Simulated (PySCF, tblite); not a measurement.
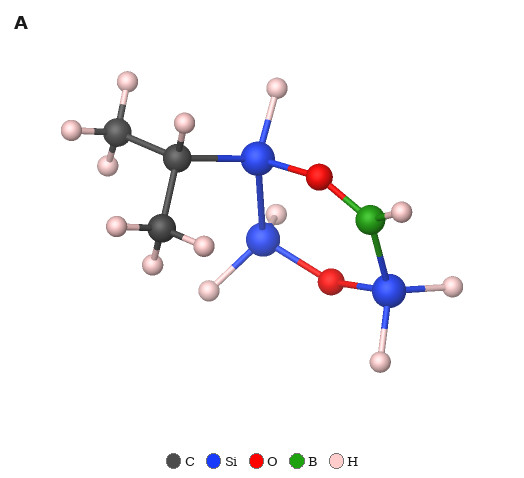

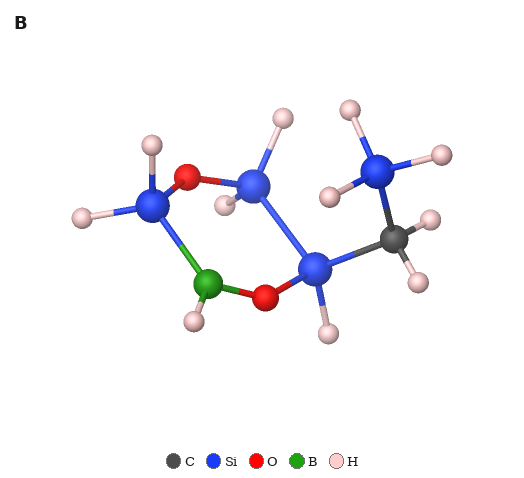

Two related species, optimised with GFN2-xTB; properties computed with PySCF 2.14.0. Both: charge 0, singlet.

Question. What are A and B?

Answer. A is C3H13BO2Si3 (CC(C)[Si@H]1OB[SiH2]O[SiH2]1), B is CH11BO2Si4 ([SiH3]C[Si@H]1OB[SiH2]O[SiH2]1).

Compare them. With PBE0/pcSseg-1: dipole moment (D), HOMO–LUMO gap (eV), HOMO energy (Kohn–Sham orbital) (eV), shielding of B (ppm), Hirshfeld charge of B (e), IAO charge of B (e). With GFN2-xTB: mean B–H length (Å), mean B–O length (Å), mean B–Si length (Å).

| quantity | A | B |
| --- | --- | --- |
| dipole moment (D) | 2.09 | 2.16 |
| HOMO–LUMO gap (eV) | 5.72 | 5.74 |
| HOMO energy (Kohn–Sham orbital) (eV) | −6.97 | −7.02 |
| shielding of B (ppm) | 37.7 | 37.9 |
| Hirshfeld charge of B (e) | 0.11 | 0.11 |
| IAO charge of B (e) | −0.01 | 0.00 |
| mean B–H length (Å) | 1.185 | 1.185 |
| mean B–O length (Å) | 1.326 | 1.325 |
| mean B–Si length (Å) | 1.977 | 1.976 |

Each is one conformer, and GFN2-xTB frequency runs at these geometries show minima.

The geometry is semi-empirical. Around B, Si such bond lengths and angles can be off by a tenth of an ångström or more and by several degrees, and values that hang on the shape move with them.

Wall-clock times with 19 to 22 atoms in the input: PBE0/pcSseg-1 NMR shielding in PySCF (2 runs), 1.7 to 2 min each. They ran on one thread of Arm Neoverse N1. Each time covers all that its run computed. The hosts were shared with other jobs.
